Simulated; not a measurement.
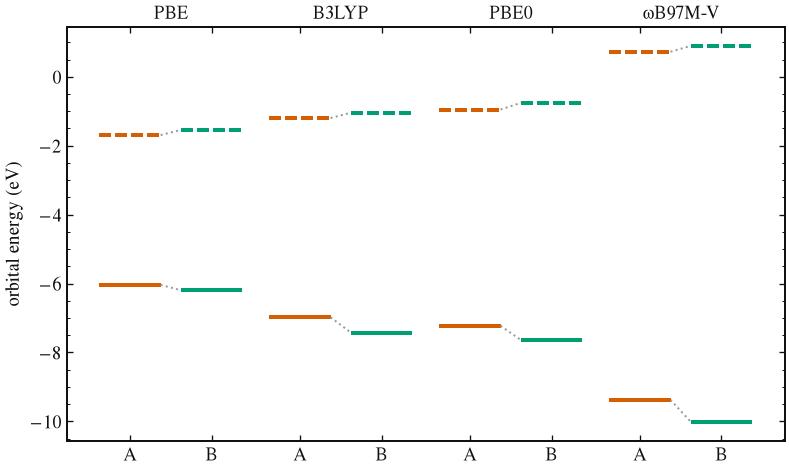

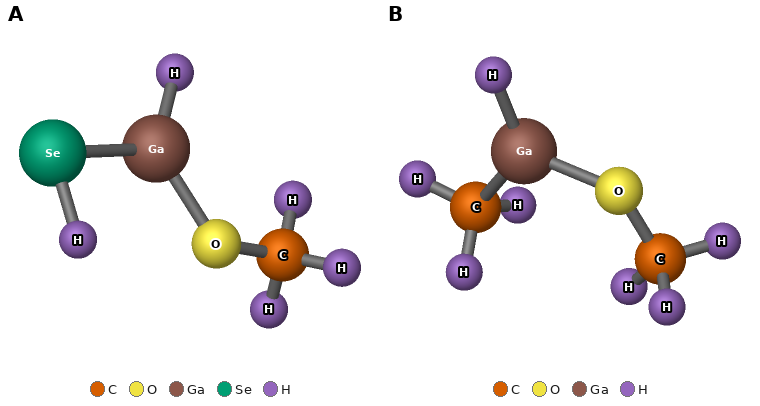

One change: A, CH₅GaOSe (SMILES C[O][GaH][SeH]), becomes B, C₂H₇GaO (SMILES C[O][GaH][CH3]). SeH on Ga is replaced by CH₃. HOMO (solid) and LUMO (dashed) computed in def2-TZVPP at PBE0-D4/def2-TZVP geometries, both minima by their frequencies, gas phase. Empty levels above zero depend strongly on the basis.

**What does the change do to HOMO and LUMO?**

PBE: the HOMO falls by 0.16 eV, the LUMO rises by 0.15 eV, and the separation goes from 4.35 to 4.65 eV. B3LYP: the HOMO falls by 0.44 eV, the LUMO rises by 0.15 eV, and the separation goes from 5.79 to 6.38 eV. PBE0: the HOMO falls by 0.41 eV, the LUMO rises by 0.19 eV, and the separation goes from 6.28 to 6.88 eV. ωB97M-V: the HOMO falls by 0.64 eV, the LUMO rises by 0.17 eV, and the separation goes from 10.10 to 10.92 eV.

**Do the functionals agree on the effect?**

They agree on the direction for both levels; the HOMO shift lies between −0.64 and −0.16 eV and the LUMO shift between 0.15 and 0.19 eV, while the separations themselves differ by up to 6.3 eV between functionals.

Note: one conformer of each flexible molecule.
